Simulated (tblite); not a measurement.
Geometry relaxation, with input and output: C5H16FNSi2 (part 1 of 2)

- system: C5H16FNSi2
- method: GFN2-xTB geometry optimisation, gas phase (tblite 0.8.0)

It belongs to a series of runs on one base structure; here: NH inserted into a C-C bond.

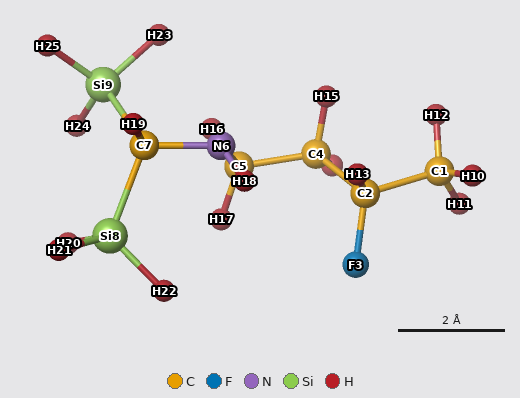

*The structure as given in the input (ball-and-stick view, seen at a tilt; atoms are numbered from 1 in the order of the input).*

Bond lengths as drawn: C–C 1.49 to 1.53 Å, C–F 1.36 Å, C–H 1.08 to 1.13 Å, C–N 1.47 Å, C–Si 1.85 to 1.90 Å, H–N 1.06 Å and H–Si 1.45 to 1.50 Å.

Input file
```
{"job": {"kind": "relax", "xc": "GFN2-xTB", "basis": "xTB"}, "charge": 0, "multiplicity": 1}
C     -3.744300    -0.132700     0.221500
C     -2.311200    -0.603300    -0.024500
F     -2.118700    -1.904800     0.334100
C     -1.434500     0.346500     0.730700
C      0.032400     0.116800     0.691700
N      0.442800     0.199400    -0.719000
C      1.904600     0.201200    -0.820800
Si     2.564600    -1.412000    -0.210400
Si     2.603200     1.628400     0.214500
H     -4.323100    -0.427800    -0.666700
H     -4.156000    -0.560600     1.144700
H     -3.712400     0.990900     0.341300
H     -2.112400    -0.474800    -1.097700
H     -1.794800     0.361900     1.798500
H     -1.635600     1.365200     0.304900
H      0.508300     0.974800     1.250500
H      0.369900    -0.801400     1.178000
H      0.042800    -0.610300    -1.264900
H      2.161800     0.384900    -1.855900
H      3.297200    -1.254800     1.076600
H      3.595100    -1.890600    -1.168900
H      1.557300    -2.459600    -0.064200
H      1.512100     2.629200     0.424400
H      3.056100     1.126000     1.502800
H      3.683800     2.231500    -0.533300
```

The first line tells a small driver script what to run in tblite; the rest is the geometry in Å.

Run on 1 CPU thread, shared host.

Launched with:
```bash
OMP_NUM_THREADS=1 python <driver script> task.json out
```

Log
```
step      E/eV     max force
  0    -814.64406    2.362
  1    -814.87694    1.065
  2    -814.95574    0.528
  3    -815.00006    0.520
  4    -815.05960    0.459
  5    -815.10005    0.391
  6    -815.13800    0.391
  7    -815.16892    0.329
  8    -815.19368    0.283
  9    -815.21486    0.294
 10    -815.23453    0.345
 11    -815.25366    0.305
 12    -815.27397    0.294
 13    -815.29185    0.241
 14    -815.30400    0.224
 15    -815.31273    0.224
 16    -815.32008    0.209
 17    -815.32644    0.149
 18    -815.33230    0.158
 19    -815.33787    0.155
 20    -815.34302    0.201
 21    -815.34733    0.183
 22    -815.35087    0.146
 23    -815.35420    0.149
 24    -815.35775    0.136
 25    -815.36140    0.153
 26    -815.36443    0.123
 27    -815.36659    0.115
 28    -815.36835    0.107
 29    -815.37023    0.090
 30    -815.37250    0.109
 31    -815.37514    0.114
 32    -815.37772    0.113
 33    -815.37988    0.082
 34    -815.38175    0.084
 35    -815.38362    0.096
 36    -815.38563    0.101
 37    -815.38763    0.107
 38    -815.38928    0.081
 39    -815.39063    0.084
 40    -815.39212    0.080
 41    -815.39404    0.110
 42    -815.39623    0.132
 43    -815.39823    0.092
 44    -815.39984    0.096
 45    -815.40132    0.088
 46    -815.40288    0.089
 47    -815.40439    0.086
 48    -815.40566    0.077
 49    -815.40668    0.155
 50    -815.40805    0.090
 51    -815.40998    0.078
 52    -815.41221    0.063
 53    -815.41332    0.081
 54    -815.41463    0.079
 55    -815.41567    0.075
 56    -815.41680    0.080
 57    -815.41775    0.067
 58    -815.41857    0.064
 59    -815.41931    0.066
 60    -815.42009    0.049
 61    -815.42078    0.055
 62    -815.42126    0.044
 63    -815.42159    0.051
 64    -815.42187    0.046
 65    -815.42219    0.041
 66    -815.42257    0.050
 67    -815.42296    0.068
 68    -815.42344    0.067
 69    -815.42392    0.045
 70    -815.42434    0.035
 71    -815.42471    0.041
 72    -815.42515    0.049
 73    -815.42569    0.052
 74    -815.42626    0.052
 75    -815.42674    0.051
 76    -815.42716    0.052
 77    -815.42766    0.057
 78    -815.42824    0.049
 79    -815.42878    0.057
 80    -815.42921    0.052
 81    -815.42962    0.052
 82    -815.43021    0.042
 83    -815.43073    0.042
 84    -815.43113    0.036
 85    -815.43140    0.040
 86    -815.43169    0.032
 87    -815.43197    0.025
 88    -815.43219    0.026
 89    -815.43233    0.023
 90    -815.43245    0.020
 91    -815.43257    0.022
 92    -815.43266    0.018
 93    -815.43272    0.014
 94    -815.43276    0.013
 95    -815.43280    0.014
 96    -815.43286    0.019
 97    -815.43294    0.027
 98    -815.43303    0.025
 99    -815.43311    0.016
100    -815.43317    0.016
101    -815.43323    0.026
102    -815.43331    0.032
103    -815.43339    0.027
104    -815.43343    0.015
105    -815.43346    0.011
106    -815.43348    0.012
107    -815.43351    0.015
108    -815.43355    0.015
109    -815.43359    0.011
110    -815.43361    0.013
111    -815.43364    0.014
112    -815.43366    0.012
113    -815.43369    0.012
114    -815.43373    0.011
115    -815.43376    0.015
116    -815.43379    0.017
117    -815.43383    0.018
118    -815.43387    0.016
119    -815.43391    0.014
120    -815.43394    0.015
121    -815.43397    0.016
122    -815.43400    0.017
123    -815.43403    0.016
124    -815.43407    0.018
125    -815.43410    0.014
126    -815.43412    0.007
```

Trajectory as extended XYZ (Å, eV, eV/Å), 9 of the 127 frames kept, from step=0 to step=126
```
25
Properties=species:S:1:pos:R:3:forces:R:3 step=0 energy=-814.64406
C    -3.7443   -0.1327    0.2215   -0.2940   0.4520  -0.2030
C    -2.3112   -0.6033   -0.0245   -0.5750   0.9200  -0.4670
F    -2.1187   -1.9048    0.3341    0.0160  -0.2550   0.0120
C    -1.4345    0.3465    0.7307   -0.8210   1.2110   1.5940
C     0.0324    0.1168    0.6917    0.9290   0.7480  -0.6680
N     0.4428    0.1994   -0.7190   -0.3510  -0.4170   0.1300
C     1.9046    0.2012   -0.8208   -0.6110   0.6170   0.0590
Si    2.5646   -1.4120   -0.2104    1.7120  -1.6060   0.2610
Si    2.6032    1.6284    0.2145   -0.5010   0.7920  -0.0520
H    -4.3231   -0.4278   -0.6667   -0.2500   0.2730   0.6680
H    -4.1560   -0.5606    1.1447    0.0950   0.0570  -0.4400
H    -3.7124    0.9909    0.3413   -0.3680  -1.3210  -0.3250
H    -2.1124   -0.4748   -1.0977    0.1420  -0.5110  -0.0120
H    -1.7948    0.3619    1.7985    0.3710  -0.0060  -0.7320
H    -1.6356    1.3652    0.3049    0.2640  -0.7670   0.3260
H     0.5083    0.9748    1.2505   -0.3440  -0.9020  -0.5250
H     0.3699   -0.8014    1.1780   -0.1850  -0.2440   0.0890
H     0.0428   -0.6103   -1.2649    0.5360   0.9460   0.8170
H     2.1618    0.3849   -1.8559   -0.0270  -0.0450  -0.3680
H     3.2972   -1.2548    1.0766   -0.3070  -0.1440  -0.2450
H     3.5951   -1.8906   -1.1689   -0.2640   0.0520   0.1680
H     1.5573   -2.4596   -0.0642   -0.0840   0.0270  -0.0570
H     1.5121    2.6292    0.4244    0.5240  -0.1270  -0.1380
H     3.0561    1.1260    1.5028    0.0970   0.1130   0.1890
H     3.6838    2.2315   -0.5333    0.2940   0.1360  -0.0800
25
Properties=species:S:1:pos:R:3:forces:R:3 step=16 energy=-815.32008
C    -3.8661   -0.1619    0.1732   -0.0610  -0.0070   0.0080
C    -2.3918   -0.4887   -0.0272   -0.0560  -0.0370   0.0450
F    -2.1975   -1.7950    0.3969    0.0980  -0.1040  -0.0800
C    -1.4930    0.4295    0.7942    0.0080  -0.0210  -0.0100
C    -0.0023    0.0865    0.7073    0.0050   0.0180   0.0750
N     0.5076    0.2392   -0.6415   -0.0350  -0.0610   0.1090
C     1.9745    0.1973   -0.7530   -0.0920   0.0330   0.0830
Si    2.7189   -1.5005   -0.2379    0.1160  -0.1620   0.0640
Si    2.6907    1.7331    0.1480   -0.0440   0.1020   0.0190
H    -4.4745   -0.5628   -0.6333    0.0160  -0.0210   0.0060
H    -4.1932   -0.6155    1.1070   -0.0210   0.0600   0.0030
H    -4.0159    0.9116    0.2331    0.0010   0.0010  -0.0580
H    -2.1109   -0.4762   -1.0880   -0.0270   0.0390   0.0430
H    -1.8039    0.3514    1.8396    0.0340   0.0730  -0.0370
H    -1.6526    1.4512    0.4458    0.0560  -0.0310   0.0210
H     0.5320    0.7890    1.3488    0.0670   0.0990   0.0110
H     0.1692   -0.9145    1.1409   -0.0430  -0.0520  -0.1650
H     0.1145   -0.4976   -1.2225    0.0010   0.0440  -0.0160
H     2.1775    0.3196   -1.8245   -0.0320   0.0610   0.0370
H     3.3344   -1.4350    1.0922   -0.0210   0.0150  -0.0690
H     3.6932   -1.9812   -1.2249   -0.0170   0.1310   0.0480
H     1.6420   -2.4949   -0.1957   -0.0390   0.0060  -0.0270
H     1.6833    2.7944    0.2738    0.0260  -0.0880  -0.0850
H     3.1121    1.3567    1.5024    0.0420   0.0060   0.0110
H     3.8409    2.2884   -0.5670    0.0200  -0.1050  -0.0370
25
Properties=species:S:1:pos:R:3:forces:R:3 step=32 energy=-815.37772
C    -3.8915   -0.1869    0.1736    0.0210   0.0130   0.0360
C    -2.4085   -0.4705   -0.0149    0.0430  -0.0360  -0.0410
F    -2.1703   -1.7944    0.3182   -0.0120  -0.0880   0.0240
C    -1.5070    0.4294    0.8262    0.0130   0.0370   0.0120
C    -0.0241    0.0455    0.7550    0.0190   0.0150  -0.0420
N     0.5003    0.2700   -0.5764   -0.0090   0.0000  -0.0290
C     1.9612    0.1961   -0.7030   -0.0300   0.0440   0.0580
Si    2.7287   -1.5012   -0.2292    0.0420  -0.0340   0.0020
Si    2.7301    1.7328    0.1410   -0.0110   0.0580  -0.0180
H    -4.4824   -0.7034   -0.5804    0.0430   0.0030   0.0410
H    -4.2044   -0.5339    1.1549   -0.0070   0.0230   0.0360
H    -4.0719    0.8806    0.0996   -0.0260   0.0130  -0.0310
H    -2.1339   -0.3840   -1.0707    0.0070   0.0060  -0.1130
H    -1.8303    0.3966    1.8672   -0.0160  -0.0410   0.0250
H    -1.6237    1.4458    0.4532    0.0110   0.0690   0.0160
H     0.5342    0.6914    1.4398   -0.0130  -0.0210  -0.0010
H     0.0998   -0.9959    1.0965    0.0130   0.0140   0.0070
H     0.0830   -0.4007   -1.2154   -0.0160  -0.0160   0.0060
H     2.1551    0.3324   -1.7765   -0.0670  -0.0120   0.0600
H     3.3133   -1.4922    1.1160   -0.0520   0.0200  -0.0600
H     3.7545   -1.8206   -1.2257    0.0000  -0.0080   0.0600
H     1.6723   -2.5159   -0.2839    0.0160  -0.0220  -0.0290
H     1.7334    2.8072    0.1252    0.0670  -0.0220   0.0000
H     3.1546    1.4794    1.5252   -0.0520  -0.0260  -0.0470
H     3.9166    2.1166   -0.6276    0.0140   0.0130   0.0260
25
Properties=species:S:1:pos:R:3:forces:R:3 step=47 energy=-815.40439
C    -3.8732   -0.1871    0.1843   -0.0540   0.0170   0.0180
C    -2.3953   -0.4654   -0.0378   -0.0580   0.0320   0.0260
F    -2.1474   -1.7998    0.2534   -0.0190   0.0250  -0.0330
C    -1.5129    0.4132    0.8480    0.0160  -0.0070  -0.0010
C    -0.0319    0.0329    0.7806    0.0390   0.0010  -0.0450
N     0.4767    0.2875   -0.5510    0.0290  -0.0040  -0.0200
C     1.9327    0.2052   -0.7090   -0.0130   0.0020   0.0110
Si    2.7148   -1.4923   -0.2390   -0.0050   0.0820  -0.0270
Si    2.7446    1.7356    0.1126   -0.0140  -0.0610  -0.0410
H    -4.4874   -0.8205   -0.4512    0.0400  -0.0220  -0.0100
H    -4.1324   -0.3845    1.2220   -0.0130   0.0110  -0.0010
H    -4.0845    0.8533   -0.0454   -0.0070  -0.0090   0.0070
H    -2.1414   -0.3375   -1.0986    0.0230  -0.0320   0.0490
H    -1.8600    0.3310    1.8798    0.0300  -0.0170   0.0000
H    -1.6231    1.4474    0.5198   -0.0220  -0.0170   0.0070
H     0.5257    0.6562    1.4854    0.0090   0.0210  -0.0370
H     0.0930   -1.0179    1.0914    0.0100  -0.0010   0.0170
H     0.0402   -0.3696   -1.1918    0.0230   0.0050  -0.0090
H     2.0936    0.3327   -1.7888    0.0030  -0.0080   0.0520
H     3.1837   -1.4793    1.1460   -0.0410  -0.0250   0.0360
H     3.8436   -1.7348   -1.1342    0.0450  -0.0010  -0.0160
H     1.7301   -2.5621   -0.4251   -0.0180   0.0230  -0.0050
H     1.8385    2.8802    0.0174   -0.0070  -0.0280   0.0140
H     3.0718    1.4680    1.5181   -0.0210   0.0250  -0.0030
H     3.9894    2.0317   -0.5991    0.0250  -0.0120   0.0110
```

The GFN2-xTB geometry optimisation behind this (25 atoms in its input) took 2.3 s on one thread of Arm Neoverse N1, with a peak memory of 0.18 GiB. The machine was shared, so the time is rough.
